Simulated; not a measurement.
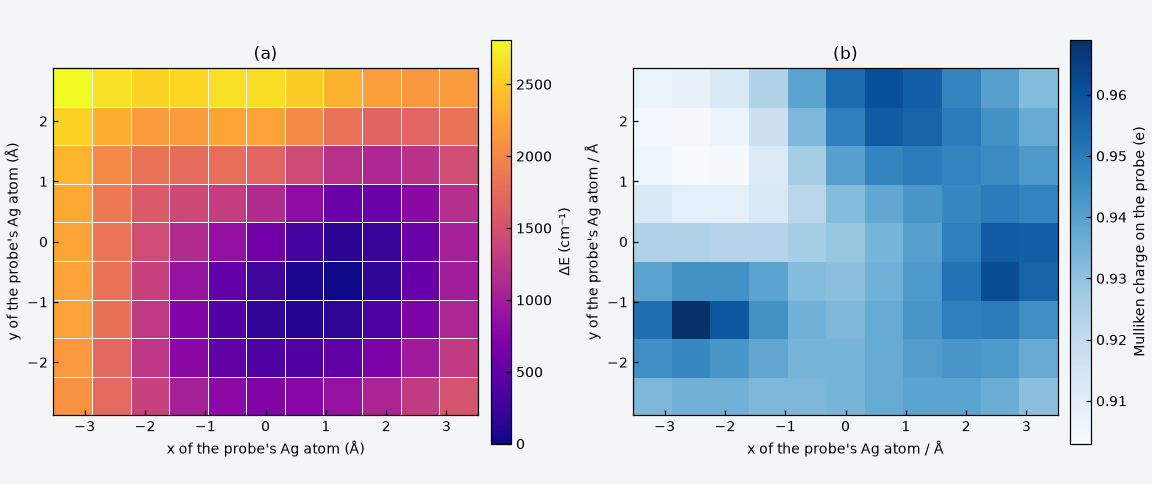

CH₂BFO (SMILES FC1BO1) with the probe Ag+. The probe is moved over a plane parallel to the molecule's main plane, 3.70 Å above it. Coordinates scanned: (1) x of the probe's Ag atom; (2) y of the probe's Ag atom. Nothing is relaxed (molecule and probe rigid). The grid has 11 × 9 points. Points are written as (first, second). Energies are in cm⁻¹, from the lowest grid point. Theory: RKS B3LYP-D4/def2-SVP.

Panel (a) is the energy; panel (b) is the computed Mulliken charge on the probe, in e.

The picture shows one coloured cell a grid point.

**How does the Mulliken charge on the probe vary over the map, and what is it at the lowest grid point?**

Leaving out the highest fifth of the energies, it runs from 0.90 e at (−2.56 Å, 1.28 Å) [nearest 1 H at 3.20 Å] to 0.97 e at (−2.56 Å, −1.28 Å). At the lowest grid point, (1.28 Å, −0.64 Å) [nearest 1 F at 3.52 Å], it is 0.94 e.

```tsv
y of the probe's Ag atom ↓, x of the probe's Ag atom →	−3.20	−2.56	−1.92	−1.28	−0.64	0.00	0.64	1.28	1.92	2.56	3.20
2.56	0.91	0.91	0.91	0.92	0.94	0.95	0.96	0.96	0.95	0.94	0.93
1.92	0.91	0.90	0.91	0.92	0.93	0.95	0.96	0.96	0.95	0.94	0.94
1.28	0.91	0.90	0.90	0.91	0.93	0.94	0.95	0.95	0.95	0.95	0.94
0.64	0.91	0.91	0.91	0.91	0.92	0.93	0.94	0.94	0.95	0.95	0.95
0.00	0.92	0.92	0.92	0.92	0.93	0.93	0.93	0.94	0.95	0.96	0.96
−0.64	0.94	0.94	0.94	0.94	0.93	0.93	0.94	0.94	0.95	0.96	0.96
−1.28	0.95	0.97	0.96	0.94	0.94	0.93	0.94	0.94	0.95	0.95	0.94
−1.92	0.94	0.95	0.94	0.94	0.93	0.93	0.94	0.94	0.94	0.94	0.94
−2.56	0.93	0.94	0.94	0.93	0.93	0.93	0.94	0.94	0.94	0.94	0.93
```

The run behind this (7 atoms in its input) took 11 min of wall time on one thread of Arm Neoverse V1. Command: `dft run input.yaml --threads 1 --pin off --max-ram 2560MiB --backend cpu --events-out ev --progress --plain --runs-dir out`. The host was shared with other jobs. The program was a development build.
